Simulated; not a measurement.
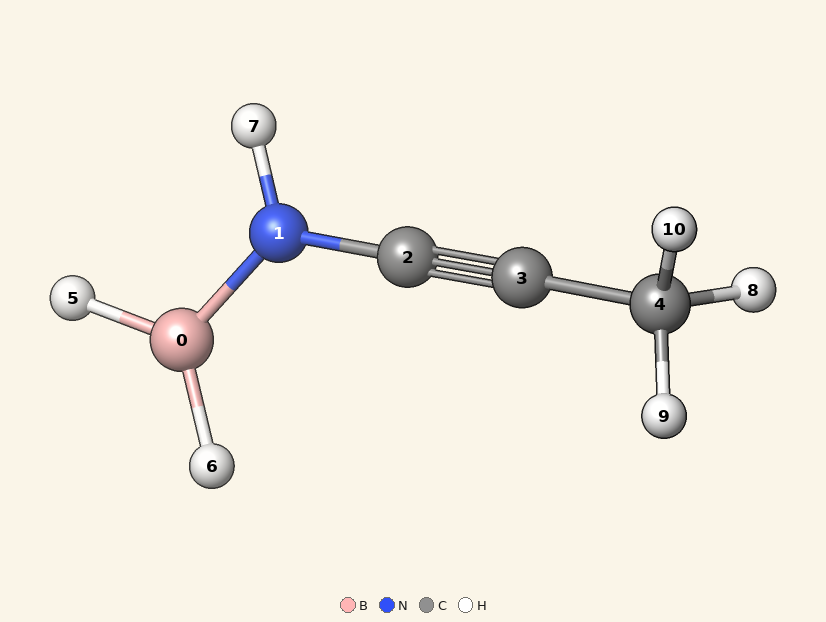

The picture shows the input geometry. Atoms are numbered from 0, in the order of the input.

The calculation was set up as follows.

```yaml
crystal:
  periodic: [false, false, false]
  atoms:
    - {symbol: B, position_ang: [-1.057787, -0.996863, 2.109915]}
    - {symbol: N, position_ang: [-1.301140, -0.481348, 0.829393]}
    - {symbol: C, position_ang: [-0.377660, -0.023870, -0.045279]}
    - {symbol: C, position_ang: [0.437707, 0.383756, -0.826935]}
    - {symbol: C, position_ang: [1.434314, 0.874269, -1.759838]}
    - {symbol: H, position_ang: [-2.003196, -1.356825, 2.744776]}
    - {symbol: H, position_ang: [0.064508, -1.054134, 2.506915]}
    - {symbol: H, position_ang: [-2.251338, -0.431882, 0.488778]}
    - {symbol: H, position_ang: [1.658467, 0.135424, -2.533706]}
    - {symbol: H, position_ang: [2.366736, 1.106572, -1.239183]}
    - {symbol: H, position_ang: [1.094689, 1.788001, -2.254235]}
basis:
  gaussian: {orbitals: def2-SVP}
hamiltonian: {xc: {name: revPBE}, dispersion: d3bjatm}
md: {timestep: 2 fs, n_steps: 50, ensemble: nve, temperature: 700, initial_velocities: maxwell_boltzmann, seed: 231}
```

It was started with:

```sh
dft run in.yaml --threads 2 --pin off --events-out ev --progress --plain --max-ram 4352MiB
```

Result (its end):

```
mean field -5368.09944950 eV, -197.2740161406 hartree, gradient 1.2e-5 eV, S^2 0.000000; 1 other end points of the search recorded, 0 dependent functions left out
the calculation of the forces begins
reference -5368.09949731 eV, -197.2740178977 hartree; 18, 18 occupied and 82, 82 virtual orbitals, 1148 factors
md step    50: t =   100.00 fs  T =   456.6 K  F+E_penalty+E_count = -5368.56597496 eV  E_kin = 0.531131 eV  conserved = -5368.03484393 eV  (29 SCF iters, 5 dispersion substeps)
Total energy: -5368.56602277 eV, -197.2911623922 hartree
Atom 0 at    -1.129274    -1.024240     2.179272 Å, force     1.613028    -0.051131    -1.128601 eV/Å
Atom 1 at    -1.260135    -0.474195     0.846221 Å, force     1.769620    -0.596255     1.810178 eV/Å
Atom 2 at    -0.379366    -0.020251    -0.086416 Å, force    -0.971917    -0.242006     1.021406 eV/Å
Atom 3 at     0.481023     0.396593    -0.841517 Å, force    -0.110063    -0.099399    -0.039543 eV/Å
Atom 4 at     1.435676     0.890286    -1.798139 Å, force     0.094964    -0.730268    -0.788555 eV/Å
Atom 5 at    -2.164577    -1.438731     2.577535 Å, force    -0.632296    -0.068053     0.658988 eV/Å
Atom 6 at    -0.029896    -1.194692     2.694784 Å, force    -0.288960     0.137843    -0.018925 eV/Å
Atom 7 at    -2.239700    -0.439298     0.776382 Å, force    -2.002771     0.564041    -1.680586 eV/Å
Atom 8 at     1.579542     0.152435    -2.644140 Å, force     0.077204     0.440477     0.422952 eV/Å
Atom 9 at     2.399936     1.090242    -1.321490 Å, force     0.529961     0.060180     0.105436 eV/Å
Atom 10 at     1.069380     1.824445    -2.227051 Å, force    -0.078769     0.584572    -0.362748 eV/Å
Dipole moment:    -0.068815     0.172083    -0.297539 e Å
```

Self-consistency was reached.

The run behind this (11 atoms in its input) took 2 min of wall time on 2 threads of Arm Neoverse N1. The host was shared, so the time is rough. The program was a development build.
